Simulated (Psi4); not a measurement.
# Run report: C3H8Si, single-point calculation

The run: single-point calculation of C3H8Si. Method and program: wB97X-D/def2-SVPD, RKS (Psi4 1.11).

The geometry comes from this level: PBE0-D4/def2-TZVP.

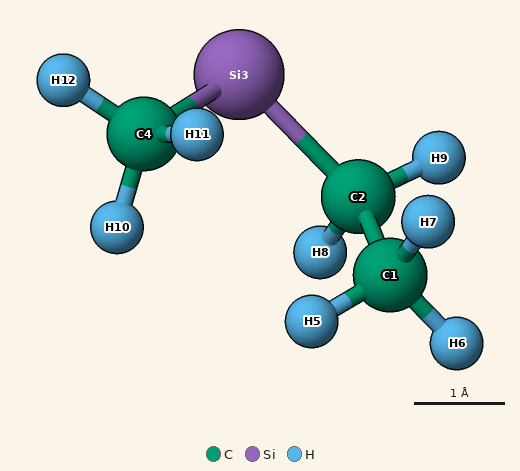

**Figure 1.** The structure (ball-and-stick view, seen at a tilt; atoms are numbered from 1 in the order of the input).

### The input (c3h8si.py)
```python
import psi4

psi4.set_memory(1600000000)
psi4.set_num_threads(1)
psi4.set_output_file('c3h8si.out', False)

mol = psi4.geometry("""
0 1
C     -0.831200     1.128500     0.136700
C     -0.420200     0.079800     1.160800
Si     1.062900    -1.080700     0.891700
C      1.152100    -1.080600    -1.002700
H     -1.021300     0.685800    -0.843200
H     -1.739900     1.657700     0.437900
H     -0.049400     1.881500     0.004200
H     -1.226000    -0.671500     1.280700
H     -0.331400     0.517800     2.161600
H      0.180400    -1.328900    -1.447400
H      1.400100    -0.071200    -1.357700
H      1.901100    -1.773400    -1.388700
symmetry c1
""")

psi4.set_options(dict(basis='def2-SVPD', scf_type='df', guess='sap'))

e_tot, wfn = psi4.energy('wb97x-d', return_wfn=True)
print(f'wb97x-d energy: {e_tot:.10f} Eh')
for k, v in sorted(psi4.core.scalar_variables().items()):
    print(f'{k:45s} {v:18.10f}')
```

Launch command:
```bash
python c3h8si.py
```

### The program's output
```
Psi4 1.11 release

   => Loading Basis Set <=

    Name: DEF2-SVPD
    Role: ORBITAL
    Keyword: BASIS

   => WB97X-D: Empirical Dispersion <=

    Chai and Head-Gordon Dispersion Correction

        s6 =       1.000000

         ---------------------------------------------------------
                                   SCF
                              RKS Reference
                        1 Threads,   1525 MiB Core
         ---------------------------------------------------------

  ==> Geometry <==

    Molecular point group: c1
    Full point group: C1

    Geometry (in Angstrom), charge = 0, multiplicity = 1:

       Center              X                  Y                   Z               Mass
    ------------   -----------------  -----------------  -----------------  -----------------
         C           -1.215041209629     1.514363711628    -0.242577980788    12.000000000000
         C           -0.804041209629     0.465663711628     0.781522019212    12.000000000000
         SI           0.679058790371    -0.694836288372     0.512422019212    27.976926534650
         C            0.768258790371    -0.694736288372    -1.381977980788    12.000000000000
         H           -1.405141209629     1.071663711628    -1.222477980788     1.007825032230
         H           -2.123741209629     2.043563711628     0.058622019212     1.007825032230
         H           -0.433241209629     2.267363711628    -0.375077980788     1.007825032230
         H           -1.609841209629    -0.285636288372     0.901422019212     1.007825032230
         H           -0.715241209629     0.903663711628     1.782322019212     1.007825032230
         H           -0.203441209629    -0.943036288372    -1.826677980788     1.007825032230
         H            1.016258790371     0.314663711628    -1.736977980788     1.007825032230
         H            1.517258790371    -1.387536288372    -1.767977980788     1.007825032230

  Running in c1 symmetry.

  Rotational constants: A =      0.29172  B =      0.13603  C =      0.09894 [cm^-1]
  Rotational constants: A =   8745.54017  B =   4078.18269  C =   2966.10711 [MHz]
  Nuclear repulsion =  154.337588029974313

  Charge       = 0
  Multiplicity = 1
  Electrons    = 40
  Nalpha       = 20
  Nbeta        = 20

  ==> Algorithm <==

  SCF Algorithm Type is DF.
  DIIS enabled.
  MOM disabled.
  Fractional occupation disabled.
  Guess Type is SAP.
  Energy threshold   = 1.00e-06
  Density threshold  = 1.00e-06
  Integral threshold = 1.00e-12

  ==> Primary Basis <==

  Basis Set: DEF2-SVPD
    Blend: DEF2-SVPD
    Number of shells: 66
    Number of basis functions: 148
    Number of Cartesian functions: 156
    Spherical Harmonics?: true
    Max angular momentum: 2

  ==> DFT Potential <==

   => LibXC <=

    Version 7.1.2

   => Composite Functional: WB97X-D <=

    wB97X-D Hyb-GGA Exchange-Correlation Functional

    Deriv               =              1
    GGA                 =           TRUE
    Meta                =          FALSE

    Exchange Hybrid     =           TRUE
    MP2 Hybrid          =          FALSE

   => Exchange-Correlation Functionals <=

    1.0000   wB97X-D range-separated functional

   => Exact (HF) Exchange <=

    0.7780            HF,LR [omega = 0.2000]
    0.2220               HF

   => LibXC Density Thresholds  <==

    XC_HYB_GGA_XC_WB97X_D:  1.00E-14

   => Molecular Quadrature <=

    Radial Scheme          =       TREUTLER
    Pruning Scheme         =           NONE
    Nuclear Scheme         =       TREUTLER

    Blocking Scheme        =         OCTREE
    BS radius alpha        =              1
    Pruning alpha          =              1
    Radial Points          =             75
    Spherical Points       =            302
    Total Points           =         257435
    Total Blocks           =           1957
    Max Points             =            256
    Max Functions          =            147
    Weights Tolerance      =       1.00E-15

   => Loading Basis Set <=

    Name: (DEF2-SVPD AUX)
    Role: JKFIT
    Keyword: DF_BASIS_SCF

  ==> Integral Setup <==

  DFHelper Memory: AOs need 0.249 GiB; user supplied 0.249 GiB.
  SCF_SUBTYPE=INCORE selected. In-core MEM_DF algorithm will be used.
  Using in-core AOs.

  ==> MemDFJK: Density-Fitted J/K Matrices <==

    J tasked:                   Yes
    K tasked:                   Yes
    wK tasked:                  Yes
    Omega:                2.000E-01
    Memory [MiB]:               254
    Algorithm:                 Core
    Schwarz Cutoff:           1E-12
    Mask sparsity (%):       0.4291
    Fitting Condition:        1E-10

   => Auxiliary Basis Set <=

  Basis Set: (DEF2-SVPD AUX)
    Blend: DEF2-UNIVERSAL-JKFIT
    Number of shells: 161
    Number of basis functions: 497
    Number of Cartesian functions: 582
    Spherical Harmonics?: true
    Max angular momentum: 4

  Cached 50.0% of DFT collocation blocks in 0.486 [GiB].

  Minimum eigenvalue in the overlap matrix is 2.1896280738E-04.
  Reciprocal condition number of the overlap matrix is 2.0671672141E-05.
    Using symmetric orthogonalization.

  ==> Pre-Iterations <==

  ==> SAP guess <==

   => Molecular Quadrature <=

    Radial Scheme          =       TREUTLER
    Pruning Scheme         =           NONE
    Nuclear Scheme         =       TREUTLER

    Blocking Scheme        =         OCTREE
    BS radius alpha        =              1
    Pruning alpha          =              1
    Radial Points          =             75
    Spherical Points       =            302
    Total Points           =         257435
    Total Blocks           =           1957
    Max Points             =            256
    Max Functions          =            147
    Weights Tolerance      =       1.00E-15

   -------------------------------------------------------
    Irrep   Nso     Nmo     Nalpha   Nbeta   Ndocc  Nsocc
   -------------------------------------------------------
     A        148     148      20      20      20       0
   -------------------------------------------------------
    Total     148     148      20      20      20       0
   -------------------------------------------------------

  ==> Iterations <==

                           Total Energy        Delta E     RMS |[F,P]|

   @DF-RKS iter   1:  -402.99905008790500   -4.02999e+02   1.90442e-02 DIIS/ADIIS
   @DF-RKS iter   2:  -383.82638878749225    1.91727e+01   2.88237e-02 DIIS/ADIIS
   @DF-RKS iter   3:  -406.76820276096004   -2.29418e+01   7.21919e-03 DIIS/ADIIS
   @DF-RKS iter   4:  -405.99278185878308    7.75421e-01   9.37292e-03 DIIS/ADIIS
   @DF-RKS iter   5:  -408.33690993478331   -2.34413e+00   1.26562e-03 DIIS/ADIIS
   @DF-RKS iter   6:  -408.35995560531592   -2.30457e-02   6.02600e-04 DIIS/ADIIS
   @DF-RKS iter   7:  -408.36411758449810   -4.16198e-03   2.11095e-04 DIIS/ADIIS
   @DF-RKS iter   8:  -408.36491551912707   -7.97935e-04   1.05043e-04 DIIS/ADIIS
   @DF-RKS iter   9:  -408.36512161266228   -2.06094e-04   3.26172e-05 DIIS
   @DF-RKS iter  10:  -408.36514143793596   -1.98253e-05   9.30408e-06 DIIS
   @DF-RKS iter  11:  -408.36514284198830   -1.40405e-06   1.96941e-06 DIIS
   @DF-RKS iter  12:  -408.36514298840439   -1.46416e-07   5.00655e-07 DIIS
  Energy and wave function converged.

  ==> Post-Iterations <==

   Electrons on quadrature grid:
      Ntotal   =   40.0000696619 ; deviation = 6.966e-05

    Orbital Energies [Eh]
    ---------------------

    Doubly Occupied:

       1A    -66.264568     2A    -10.293786     3A    -10.285361
       4A    -10.279317     5A     -5.391680     6A     -3.745373
       7A     -3.737157     8A     -3.733745     9A     -0.853438
      10A     -0.786177    11A     -0.713167    12A     -0.547277
      13A     -0.532633    14A     -0.502475    15A     -0.485618
      16A     -0.475147    17A     -0.461131    18A     -0.433069
      19A     -0.367361    20A     -0.282310

    Virtual:

      21A     -0.008890    22A      0.078576    23A      0.093960
      24A      0.116340    25A      0.127266    26A      0.146799
      27A      0.152938    28A      0.159762    29A      0.169505
      30A      0.188994    31A      0.197230    32A      0.203835
      33A      0.206114    34A      0.216728    35A      0.227646
      36A      0.231275    37A      0.246438    38A      0.250876
      39A      0.260240    40A      0.280153    41A      0.293749
      42A      0.310736    43A      0.319147    44A      0.331311
      45A      0.333567    46A      0.360812    47A      0.365459
      48A      0.375272    49A      0.388836    50A      0.390281
      51A      0.397087    52A      0.409118    53A      0.415842
      54A      0.422018    55A      0.431729    56A      0.437779
      57A      0.450173    58A      0.451922    59A      0.463588
      60A      0.466155    61A      0.482961    62A      0.486553
      63A      0.489369    64A      0.494218    65A      0.512504
      66A      0.522108    67A      0.530350    68A      0.549598
      69A      0.551593    70A      0.562777    71A      0.565388
      72A      0.569142    73A      0.591571    74A      0.598037
      75A      0.609798    76A      0.627468    77A      0.630366
      78A      0.639196    79A      0.674060    80A      0.686618
      81A      0.708810    82A      0.719623    83A      0.777718
      84A      0.790928    85A      0.856785    86A      0.880377
      87A      0.886603    88A      0.914479    89A      0.941907
      90A      0.968908    91A      0.994864    92A      1.009425
      93A      1.021105    94A      1.041774    95A      1.074999
      96A      1.088228    97A      1.093283    98A      1.112246
      99A      1.126457   100A      1.132400   101A      1.143396
     102A      1.197726   103A      1.203945   104A      1.271014
     105A      1.291962   106A      1.350181   107A      1.374633
     108A      1.411551   109A      1.449923   110A      1.653549
     111A      1.692714   112A      1.715820   113A      1.737472
     114A      1.764073   115A      1.791521   116A      1.803968
     117A      1.828368   118A      1.906593   119A      1.963346
     120A      1.974458   121A      1.997577   122A      2.043959
     123A      2.065160   124A      2.079593   125A      2.093249
     126A      2.115712   127A      2.133179   128A      2.150375
     129A      2.172502   130A      2.262304   131A      2.332467
     132A      2.397668   133A      2.432698   134A      2.490898
     135A      2.584581   136A      2.589212   137A      2.620618
     138A      2.648332   139A      2.726465   140A      2.737995
     141A      2.870469   142A      2.920094   143A      3.085426
     144A      3.153172   145A      3.168007   146A      3.179799
     147A      3.241212   148A      3.270966

    Final Occupation by Irrep:
              A
    DOCC [    20 ]
    NA   [    20 ]
    NB   [    20 ]

  @DF-RKS Final Energy:  -408.36514298840439

   => Energetics <=

    Nuclear Repulsion Energy =            154.3375880299743130
    One-Electron Energy =                -865.9127832014810338
    Two-Electron Energy =                 331.3308487101473929
    DFT Exchange-Correlation Energy =     -28.1158802785658786
    Empirical Dispersion Energy =          -0.0049162484791784
    VV10 Nonlocal Energy =                  0.0000000000000000
    Total Energy =                       -408.3651429884043864

Computation Completed

Properties will be evaluated at   0.000000,   0.000000,   0.000000 [a0]

Properties computed using the SCF density matrix

 Multipole Moments:

 ------------------------------------------------------------------------------------
     Multipole            Electronic (a.u.)      Nuclear  (a.u.)        Total (a.u.)
 ------------------------------------------------------------------------------------

 L = 1.  Multiply by 2.5417464519 to convert [e a0] to [Debye]
 Dipole X            :          3.3247711           -3.6948840           -0.3701129
 Dipole Y            :         -3.3976617            3.7203954            0.3227337
 Dipole Z            :          3.5273863           -3.9138481           -0.3864619
 Magnitude           :                                                    0.6248947

 ------------------------------------------------------------------------------------

	total time  =         28 seconds =       0.47 minutes
```

### Standard output
```
wb97x-d energy: -408.3651429884 Eh
CURRENT ENERGY                                   -408.3651429884
CURRENT REFERENCE ENERGY                         -408.3651429884
DD SOLVATION ENERGY                                 0.0000000000
DFT FUNCTIONAL TOTAL ENERGY                      -408.3602267399
DFT TOTAL ENERGY                                 -408.3651429884
DFT VV10 ENERGY                                     0.0000000000
DFT XC ENERGY                                     -28.1158802786
DISPERSION CORRECTION ENERGY                       -0.0049162485
GRID ELECTRONS ALPHA                               20.0000348309
GRID ELECTRONS BETA                                20.0000348309
GRID ELECTRONS TOTAL                               40.0000696619
NUCLEAR REPULSION ENERGY                          154.3375880300
ONE-ELECTRON ENERGY                              -865.9127832015
PCM POLARIZATION ENERGY                             0.0000000000
PE ENERGY                                           0.0000000000
SCF ITERATION ENERGY                             -408.3651429884
SCF ITERATIONS                                     12.0000000000
SCF TOTAL ENERGY                                 -408.3651429884
TWO-ELECTRON ENERGY                               331.3308487101
WB97X-D DISPERSION CORRECTION ENERGY               -0.0049162485
XC GRID RADIAL POINTS                              75.0000000000
XC GRID SPHERICAL POINTS                          302.0000000000
XC GRID TOTAL POINTS                           257435.0000000000
```

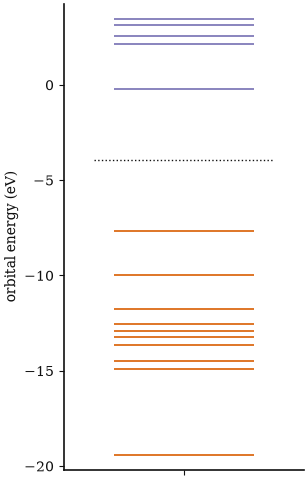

**Figure 2.** Orbital energies near the frontier; the dotted line parts filled from empty levels, and levels within 0.02 eV of each other stand side by side. Highest filled −7.68 eV, lowest empty −0.24 eV, 7.44 eV apart.

### Summary

| quantity | value |
| --- | --- |
| outcome | converged |
| total energy | −408.365143 hartree |
| dispersion energy | −0.004916 hartree |
| basis functions | 148 |
| HOMO | −7.68 eV |
| LUMO | −0.24 eV |
| dipole moment | 1.59 D |
| hardware | 1 thread of Intel Xeon @ 2.50GHz (Skylake/Cascade Lake), 64 GiB of memory available, shared host |
| wall time | 31 s |
| peak memory | 0.98 GiB |
